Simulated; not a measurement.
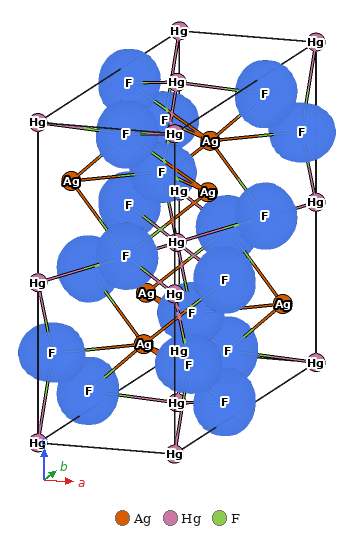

AgHgF$_{3}$. Isosurface of the electron localisation function at 0.7 (blue), seen slightly off an axis. Core shells and regions of very low density are left out. Sticks mark near contacts.

Space group Cmcm; a cell that goes back to a database of computed crystals (as listed there, or changed since), not necessarily the ambient phase; started from the NaFeF3-63 prototype, which need not be the ambient phase.

The calculation used DFT, r2SCAN+rVV10, plane waves, PAW.

```
Ag Hg F
1.0
     3.52250    0.00000    0.00000
     0.00000   10.23369    0.00000
     0.00000    0.00000    7.99734
Ag Hg F
4 4 12
Cartesian
  0.0000 7.8248 1.9993
  1.7613 2.7079 1.9993
  0.0000 2.4089 5.9980
  1.7613 7.5258 5.9980
  0.0000 0.0000 3.9987
  1.7613 5.1168 3.9987
  0.0000 0.0000 0.0000
  1.7613 5.1168 0.0000
  0.0000 1.0497 1.9993
  1.7613 6.1665 1.9993
  0.0000 9.1840 5.9980
  1.7613 4.0672 5.9980
  0.0000 6.5632 4.4743
  1.7613 1.4463 4.4743
  0.0000 3.6705 3.5231
  1.7613 8.7874 3.5231
  0.0000 6.5632 7.5217
  1.7613 1.4463 7.5217
  0.0000 3.6705 0.4756
  1.7613 8.7874 0.4756
```

### Where are the electrons localised?

At this value the surface marks out twelve regions wrapped around F (the valence shell of each), counted in one cell of 20 atoms. Any copies at cell faces, edges or corners count once.

Values along some short contacts:
Hg–F (2.26 Å): the ELF is about 0.10 at the midpoint: no localised pair shows between them. Ag–F (2.42 Å): the ELF is about 0.05 at the midpoint (no localised pair shows between them).

Cost: the r2SCAN+rVV10 relaxation behind this (10 atoms in its input) took 1.9 min of wall time on 4 threads of Arm Neoverse V2, with a peak memory of 1.6 GiB. Launch command: `dft run input.yaml --threads 4 --pin off --max-ram 4608MiB --backend cpu --events-out ev --progress --plain --runs-dir out`. The host was shared, so the time is rough. The program was a development build.
